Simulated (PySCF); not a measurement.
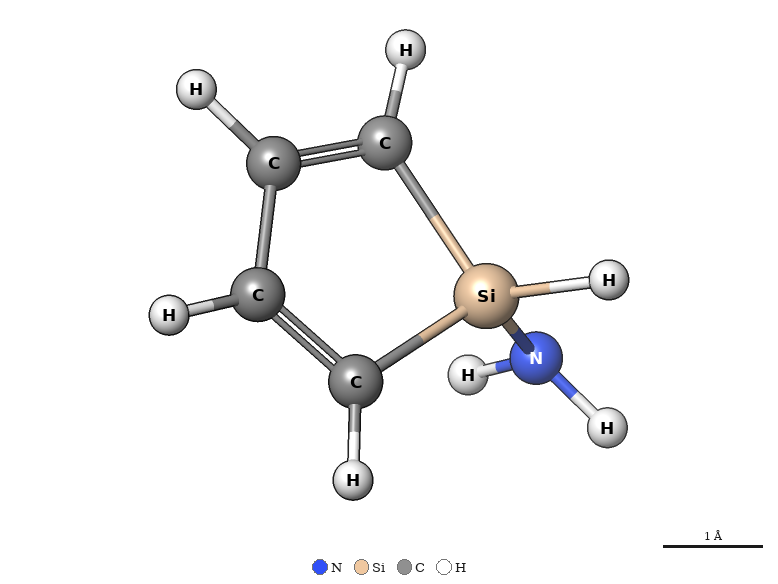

The picture shows a molecular structure as a ball-and-stick model.

What is the molecular formula?

Answer. C₄H₇NSi, 13 atoms: 4 carbon, 7 hydrogen, 1 nitrogen and 1 silicon.

Describe its rings.

Answer. Independent rings (smallest set): 1 of 5 members.

How many bonds of each kind are drawn?

Answer. 4 C–H, 3 C–C, 2 C–Si, 2 N–H, 1 N–Si, 1 Si–H.

The parts below concern this one geometry. Atoms keep their numbers from picture to picture. Computed geometry: PBE0-D3(BJ)/def2-SVP optimisation. No frequency run is at hand to confirm it as a minimum.

### Geometry

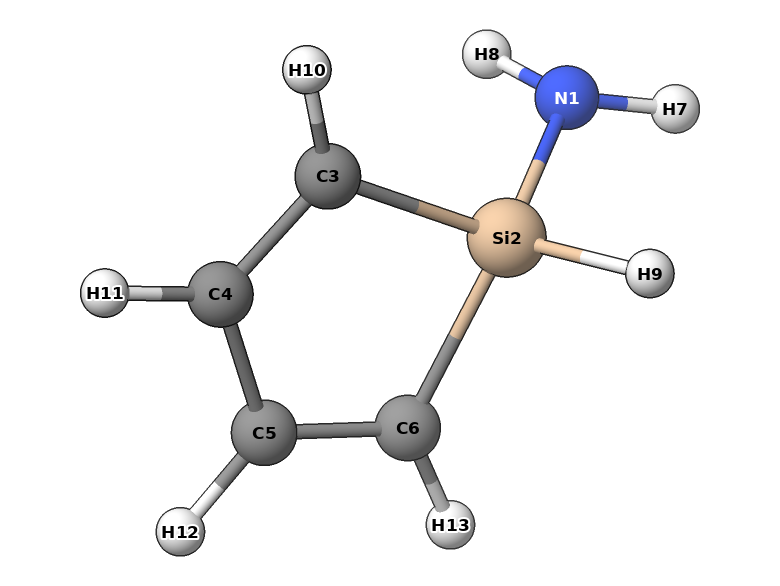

Atoms carry their numbers in the input. No frequency run is at hand to confirm it as a minimum.

Give the bond lengths.

```tsv
bond	length (Å)	order
N1–Si2	1.729	single
N1–H7	1.014	single
N1–H8	1.014	single
Si2–C3	1.876	single
Si2–C6	1.887	single
Si2–H9	1.496	single
C3–C4	1.348	double
C3–H10	1.092	single
C4–C5	1.486	single
C4–H11	1.096	single
C5–C6	1.348	double
C5–H12	1.096	single
C6–H13	1.093	single
```

### Levels of theory compared

No frequency run is at hand to confirm it as a minimum. Program: PySCF 2.14.0.

Compare HOMO–LUMO gap (eV), dipole (D) at these levels: B3LYP/pcSseg-1; BLYP/pcSseg-1; BP86/pcSseg-1; KT2/pcSseg-1; PBE/pcSseg-1; PBE0/6-311+G(2d,p); PBE0/6-31G*; PBE0/aug-cc-pVDZ; PBE0/cc-pVDZ; PBE0/def2-SVP; PBE0/pcSseg-2.

```tsv
level	HOMO–LUMO gap (eV)	dipole (D)
B3LYP/pcSseg-1	4.67	1.29
BLYP/pcSseg-1	3.11	1.31
BP86/pcSseg-1	3.12	1.31
KT2/pcSseg-1	3.10	1.26
PBE/pcSseg-1	3.12	1.31
PBE0/6-311+G(2d,p)	5.00	1.16
PBE0/6-31G*	5.11	1.36
PBE0/aug-cc-pVDZ	5.02	1.10
PBE0/cc-pVDZ	5.12	1.28
PBE0/def2-SVP	5.12	1.31
PBE0/pcSseg-2	5.02	1.17
```

### Charges

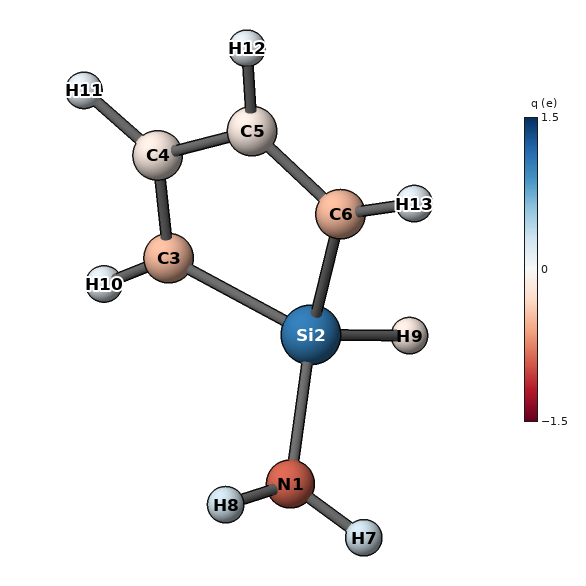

Atoms are coloured by their IAO charges. No frequency run is at hand to confirm it as a minimum. Properties computed with PBE0/6-311+G(2d,p), gas phase (PySCF 2.14.0).

Which atom carries the highest charge (most positive or least negative)?

Answer. Si2 (1.03 e).

And the lowest?

Answer. N1 (−0.86 e).

Give the IAO charges atom by atom.

```json
{"atom": "N1", "value (e)": "−0.86"}
{"atom": "Si2", "value (e)": "1.03"}
{"atom": "C3", "value (e)": "−0.46"}
{"atom": "C4", "value (e)": "−0.13"}
{"atom": "C5", "value (e)": "−0.14"}
{"atom": "C6", "value (e)": "−0.47"}
{"atom": "H7", "value (e)": "0.27"}
{"atom": "H8", "value (e)": "0.27"}
{"atom": "H9", "value (e)": "−0.13"}
{"atom": "H10", "value (e)": "0.16"}
{"atom": "H11", "value (e)": "0.15"}
{"atom": "H12", "value (e)": "0.15"}
{"atom": "H13", "value (e)": "0.16"}
```

### NMR shielding

The questions are on isotropic NMR shieldings of the H atoms. No frequency run is at hand to confirm it as a minimum. Properties computed with GIAO PBE0/def2-SVP NMR shielding, non-relativistic, gas phase (PySCF 2.14.0).

Which H atom is the most shielded (lowest chemical shift)?

Answer. H8 (31.57 ppm).

Which H atom is the least shielded (highest chemical shift)?

Answer. H11 (24.50 ppm).

How wide is the range of H shifts?

Answer. 7.07 ppm.

Give the isotropic NMR shieldings of the H atoms atom by atom.

```
atom  σ (ppm)
  H7    31.34
  H8    31.57
  H9    26.38
 H10    25.33
 H11    24.50
 H12    24.58
 H13    25.38
```

Time and hardware: 12 timed runs behind this (inputs of 13 atoms) took 8.7 to 48 s of wall time each (median 19 s), on one thread of Arm Neoverse V1. Of these: PBE0/6-31G* NMR shielding, 8.7 s; PBE0/cc-pVDZ NMR shielding, 11 s; PBE/pcSseg-1 NMR shielding, 18 s; KT2/pcSseg-1 NMR shielding, 20 s; PBE0/6-311+G(2d,p) NMR shielding, 24 s; PBE0-D3(BJ)/def2-SVP geometry optimisation, 48 s. Each time covers all that its run computed. The hosts were shared with other jobs, which can slow a run.
